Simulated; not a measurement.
How methods differ on SnH3F (SMILES [F][SnH3])

SnH3F has 5 atoms, charge 0, and is taken as a singlet. As SMILES, `[F][SnH3]`. The shape is that of a PBE0-D4/def2-TZVP optimisation.

```xyz
5

F    -1.2850    0.7183    1.0050
Sn    0.1004   -0.0659   -0.0790
H    -0.5284   -0.0548   -1.6591
H     0.3189   -1.6265    0.5606
H     1.4441    0.9552    0.1310
```

Quantity: the energy change with the Sn2–H4 bond stretched from 1.701 to 2.551 Å, in eV. The values are calculated.

```csv
level,kind,program,value (eV),less CCSD(T)/STO-3G,CPU time (all runs)
revPBE/STO-3G (restricted),GGA,unnamed code,2.66,-0.11,3.2 s
r2SCAN/STO-3G (restricted),meta-GGA,unnamed code,2.96,+0.19,7.4 s
r2SCAN0/STO-3G (restricted),hybrid meta-GGA,unnamed code,3.26,+0.49,7.5 s
HSE06/STO-3G (restricted),range-separated hybrid,unnamed code,3.10,+0.33,4 s
wB97M-V/STO-3G (restricted),range-separated hybrid,unnamed code,3.28,+0.51,41 s
B2PLYP/STO-3G (restricted),double hybrid,unnamed code,3.18,+0.41,4.8 s
RPA@PBE/STO-3G (restricted),RPA,unnamed code,2.78,+0.01,5.6 s
MP2/STO-3G (restricted),perturbation theory,unnamed code,3.36,+0.59,0.98 s
CCSD(T)/STO-3G (restricted),coupled cluster or CI,unnamed code,2.77,0.00,1.1 s
CCSDTQ/STO-3G (restricted),coupled cluster or CI,unnamed code,2.76,-0.01,34 s
```

Differences are taken from CCSD(T)/STO-3G (restricted) for orientation; it has basis-set and higher-order errors of its own. All-electron rows without a relativistic Hamiltonian named are non-relativistic. The first shape isn't each level's own minimum. The values span 2.66 to 3.36 eV. All rows use very small basis sets, so none should be taken for the real molecule's value. In the correlated wave-function rows the outer d shell of Sn is correlated, in sets not made for it. In so small a basis fixed costs decide the times, and correlated methods can beat functionals. Times are those of the runs behind each value, whatever else they computed, on shared processors: orders of magnitude only.

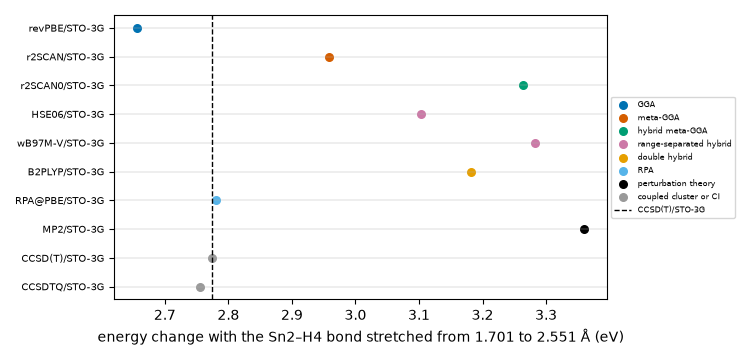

The values of the table, level by level.

Hardware used for the timed runs behind this: one thread of Arm Neoverse V2. The hosts were shared, and the program was a development build.
